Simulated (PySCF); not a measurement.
## Run report: NiH₂O₂, frequency calculation

System: NiH₂O₂.
Method: RKS-based B3LYP, Ni def2-SVP, O def2-SVP, H def2-SVP; non-relativistic Hamiltonian; density fitting (PySCF 2.14.0).

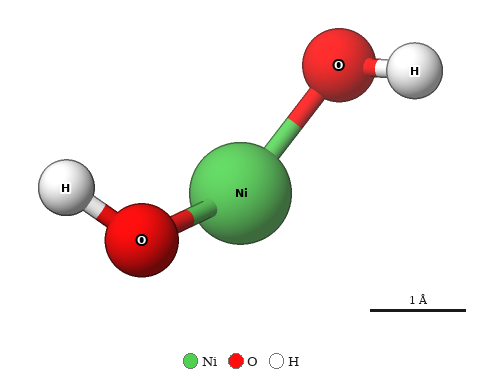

The input geometry (ball-and-stick view, seen at an oblique angle). Sticks mark near contacts. Bond lengths as drawn: H–O 0.97 Å and Ni–O 1.71 Å.

## Input file
```python
from pyscf import gto, scf, dft
mol = gto.M(atom='''
Ni     0.000000    -0.266171     0.000000
O      0.138976     0.433049     1.554555
O     -0.138976     0.433049    -1.554555
H     -0.685404     0.837905     1.868584
H      0.685404     0.837905    -1.868584''',
    basis={'Ni': 'def2-SVP', 'O': 'def2-SVP', 'H': 'def2-SVP'},
    charge=0, spin=0)
mf = dft.RKS(mol, xc='B3LYP')
mf.grids.atom_grid = (75, 302)
aux = {'Ni': 'def2-universal-JKFIT', 'O': 'def2-universal-JKFIT', 'H': 'def2-universal-JKFIT'}
mf = mf.density_fit(auxbasis=aux)
mf.conv_tol = 1e-09
mf.diis_space = 10
mf.max_cycle = 60
mf.verbose = 4
mf.kernel()
```

The script is an equivalent of the set-up of the self-consistent field. The run itself was carried out by a driver, which started from the orbitals of the step before it where there was one and computed the further properties.

Launched with:
```bash
OMP_NUM_THREADS=2 python axn.py task.json out
```

## Output
```
init E= -1659.66278437629
  HOMO = -0.236088215440808  LUMO = -0.119732258970948  gap/eV = 3.16621
cycle= 1 E= -1659.66278437497  delta_E= 1.32e-09  |g|= 9.47e-05  |ddm|= 6.17e-05
  HOMO = -0.236061525610914  LUMO = -0.11970546855466  gap/eV = 3.16621
cycle= 2 E= -1659.66278435205  delta_E= 2.29e-08  |g|= 0.000395  |ddm|= 0.000257
  HOMO = -0.23608297665225  LUMO = -0.119726984251352  gap/eV = 3.16621
cycle= 3 E= -1659.66278437637  delta_E= -2.43e-08  |g|= 2.92e-06  |ddm|= 0.000207
  HOMO = -0.236083003806845  LUMO = -0.119727020193977  gap/eV = 3.16621
cycle= 4 E= -1659.66278437637  delta_E= 9.55e-12  |g|= 2.18e-07  |ddm|= 2.16e-06
  HOMO = -0.236083043952068  LUMO = -0.119727067112016  gap/eV = 3.16621
Extra cycle  E= -1659.66278437636  delta_E= 9.09e-12  |g|= 3.71e-07  |ddm|= 5.82e-07
converged SCF energy = -1659.66278437636
```

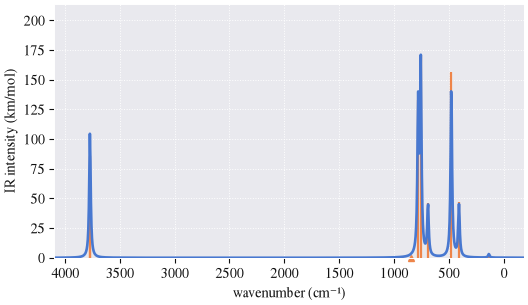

Harmonic infrared spectrum, unscaled: sticks (degenerate modes added up, dark ones marked on the axis) with a Lorentzian envelope of 16 cm⁻¹ full width, scaled to the tallest stick. 9 modes from 136 to 3773 cm⁻¹, none imaginary. The strongest line is at 757 cm⁻¹ (171 km/mol). All modes, in cm⁻¹ (km/mol): 136 (3.3), 408 (47), 478 (156), 691 (46), 757 (171), 781 (133), 842 (0.1), 3771 (86), 3773 (28).

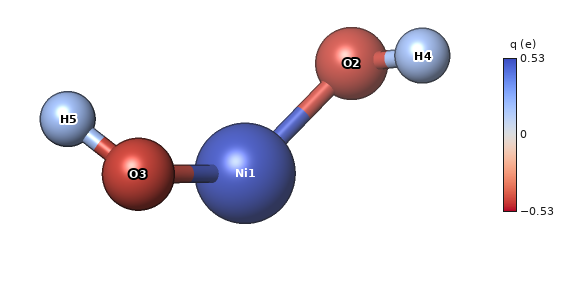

Mulliken charges, as the colour of each atom (ball-and-stick view, seen at a tilt; atoms are numbered from 1 in the order of the input). By element: Ni +0.51, O −0.44 and H +0.19 e.

## Key numbers

- outcome: converged
- total energy: −1659.662784 hartree
- HOMO: −6.42 eV
- LUMO: −3.26 eV
- zero-point energy: 0.026511 hartree
- dipole moment: 0.58 D
- wavenumbers, lowest and highest: 136 and 3773 cm⁻¹
- hardware: 2 threads of Arm Neoverse N1, 54 GiB of memory available, shared host
- wall time: 60 s (CPU time 99 s)
- peak memory: 0.98 GiB
